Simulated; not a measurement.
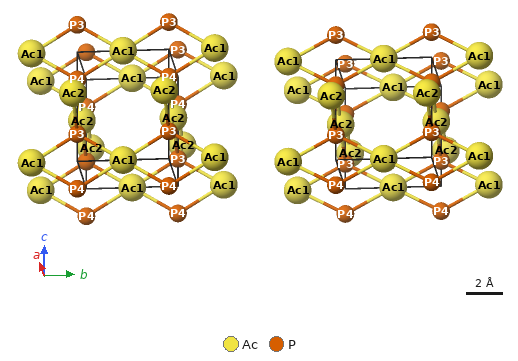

Two geometries of crystalline AcP (built on the PtS type) (coarse preliminary run), drawn at one scale. One is the start of a relaxation, the other its converged end. Style: ball-and-stick. Shown: the cell of the calculation, from a free direction.

Method: DFT PBEsol, scalar-relativistic, plane waves, PAW. Settings: plane-wave cutoff 600 eV; k-point mesh 4 × 4 × 4; occupations gaussian; smearing width 0.05 eV; no spin polarisation; cell relaxed at fixed volume; force threshold 0.04 eV/Å; at most 40 steps.

**Which geometry has the lower energy?**

The right one is the relaxed one. Case: volume 43.246 Å^3/atom. The energy falls by 27.7 meV per atom in 3 accepted moves (4 points after the start). All forces vanish by symmetry, so only the cell relaxes. The pressure goes from −3.59 to −4.18 GPa. The SCF was repeated once at an unchanged geometry on a basis and grid sized afresh for the cell, which shifted the energy by less than 0.05 meV per atom at most. No atom moves by more than 0.005 Å relative to the cell. The drawn cell changes at constant volume: a = b 5.179 → 5.411 Å (+4.5 %), c 6.448 → 5.908 Å (−8.4 %). Among the contacts that change: Ac1–P3 3.050 → 3.082 Å. Bond angles that change, for instance: P3–Ac1–P4 63.8° → 57.3°, P3–Ac1–P3 116.2° → 122.7°, Ac1–P3–Ac1 116.2° → 122.7°. The space group stays P4_2/mmc (No. 131).

Cost: the PBEsol fixed-volume relaxation behind this (4 atoms in its input) needed 18 s on 4 threads of Arm Neoverse V1, with a peak memory of 0.93 GiB. Command: `dft run input.yaml --threads 4 --pin off --max-ram 4096MiB --backend cpu --events-out ev --progress --plain --runs-dir out`. The host was shared, so the time is rough. The program was a development build.
